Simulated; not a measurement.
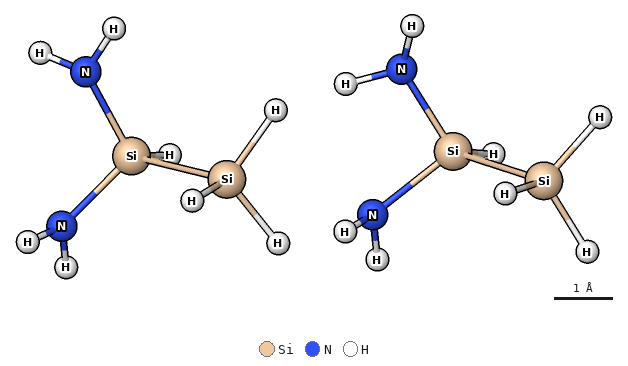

Two geometries of Si2N2H8, drawn at one scale. One is the start of a relaxation, the other its converged end. The picture is a ball-and-stick view, seen at a tilt.

These are results of UHF/6-31G* in the program, not measurements. Set-up: collinear spin; force threshold 0.03 eV/Å; at most 50 steps.

**Which one is relaxed?**

The left one is the relaxed one. The run was meant to prepare an end point of a later path (reaction) calculation, from a guessed geometry; whether the relaxed structure still is that end point isn't judged here. After 8 accepted moves (11 points after the start) the energy has fallen by 27.2 kJ/mol. Largest force component: 0.93 eV/Å at the start, 0.03 eV/Å at the end. The line search rejected the trial steps at points 2, 5, 9 of the run, counted from 0. The largest move after the best rigid fit is that of an H atom, 0.60 Å. Largest moves by element: H 0.60 Å, N 0.22 Å, Si 0.16 Å. Some distances before and after: N–Si 1.782 → 1.722 Å, N–Si 1.709 → 1.723 Å, H–N 1.008 → 0.999 Å, H–Si 1.478 → 1.484 Å. Bond angles that change, for instance: Si–N–H 105.7° → 120.2°, N–Si–N 97.1° → 107.6°, Si–N–H 130.5° → 121.9°.

The run behind this (12 atoms in its input) needed 15 s (wall time) on 2 threads of AMD EPYC 7B13 (Zen 3), with a peak memory of 0.22 GiB. The command was `dft run input.yaml --threads 2 --pin off --max-ram 3072MiB --backend cpu --events-out ev --progress --plain --runs-dir out`. The host was shared, and the program was a development build.
